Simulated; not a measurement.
```yaml
atoms:
  - { symbol: B, position_ang: [-0.1230, 0.3244, 0.4718] }
  - { symbol: Cl, position_ang: [0.5313, -0.8310, -2.7992] }
  - { symbol: C, position_ang: [-0.4479, 1.3455, -0.4060] }
  - { symbol: H, position_ang: [0.1558, -0.0242, -1.8212] }
  - { symbol: C, position_ang: [0.2252, -0.8618, 1.3507] }
  - { symbol: H, position_ang: [-1.4563, 1.4876, -0.7829] }
  - { symbol: H, position_ang: [0.2598, 2.1215, -0.6818] }
  - { symbol: H, position_ang: [-0.6299, -1.5494, 1.3191] }
  - { symbol: H, position_ang: [1.0819, -1.4138, 0.9547] }
  - { symbol: H, position_ang: [0.4032, -0.5987, 2.3948] }
```

The product side of a reaction path; geometry: PBE0-D4/def2-TZVP.

Method: RKS PBE0-D4/def2-TZVPP.

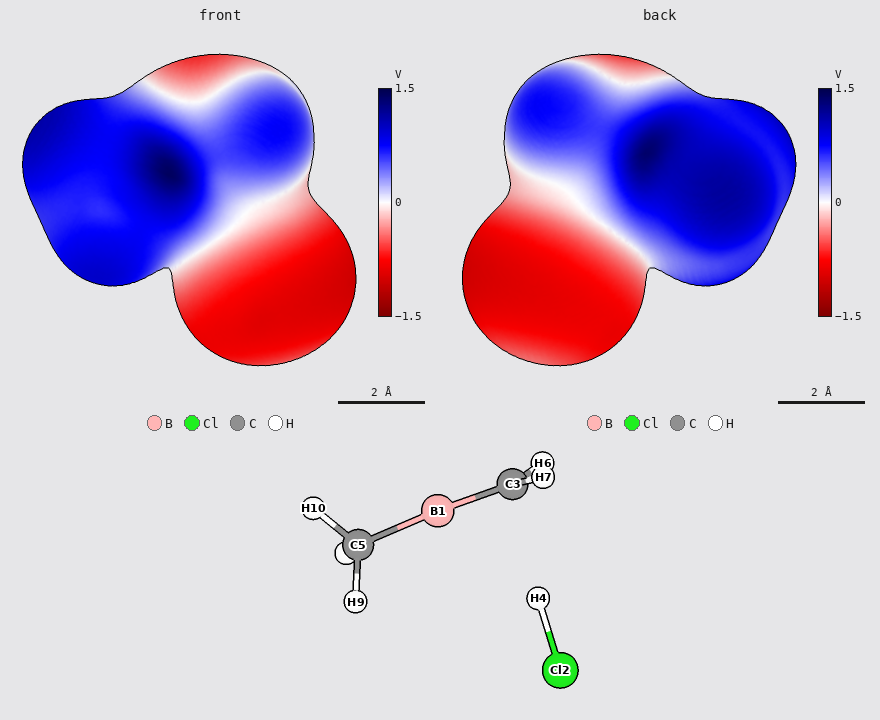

C2H5B···HCl. The electrostatic potential painted on the density surface at 0.001 e/bohr³, seen from the front and from behind; the colour scale runs from red (negative) to blue (positive). The bare structure is drawn below in the same view.

Where is the surface potential most negative and most positive?

The most negative region (about −1.0 V) lies over Cl2, the most positive (about +1.3 V) over B1.

Timing: the PBE0-D4/def2-TZVPP run behind this (10 atoms in its input) took 2 s of wall time on 4 threads of Arm Neoverse V1. The command was `dft run in.yaml --threads 4 --pin off --events-out ev --progress --plain --max-ram 9574MiB`. The host was shared, and the program was a development build.
